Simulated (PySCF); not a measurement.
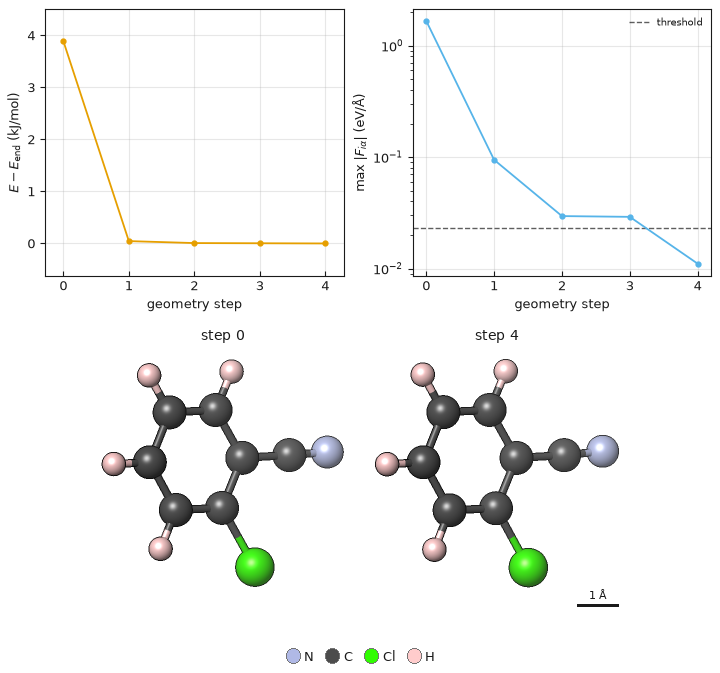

First and last geometry of a relaxation of C₇H₄ClN, with the history of the run. The picture is a ball-and-stick view, seen at a tilt.

The start comes from GFN2-xTB.

Theory: PBE0-D3(BJ)/def2-SVP geometry optimisation, gas phase (PySCF 2.14.0, density-fitted response routines). 

Read the history and describe the run.

It converged. The largest move after the best rigid fit is that of the N atom, 0.042 Å. Largest moves by element: N 0.042 Å, C 0.025 Å, H 0.024 Å, Cl 0.019 Å. Some distances before and after: C–C 1.415 → 1.430 Å, C–N 1.146 → 1.159 Å, C–H 1.079 → 1.091 Å, C–C 1.398 → 1.407 Å. The energy falls by 3.89 kJ/mol in 4 geometry steps. Largest force component: 1.7 eV/Å at the start, 0.011 eV/Å at the end. The run took of the order of 70 core-seconds on a shared host.

```
step  E − E(0), kJ/mol  largest force component, eV/Å
   0              0.00                         1.6692
   1             -3.84                         0.0946
   2             -3.88                         0.0296
   3             -3.89                         0.0291
   4             -3.89                         0.0111
```
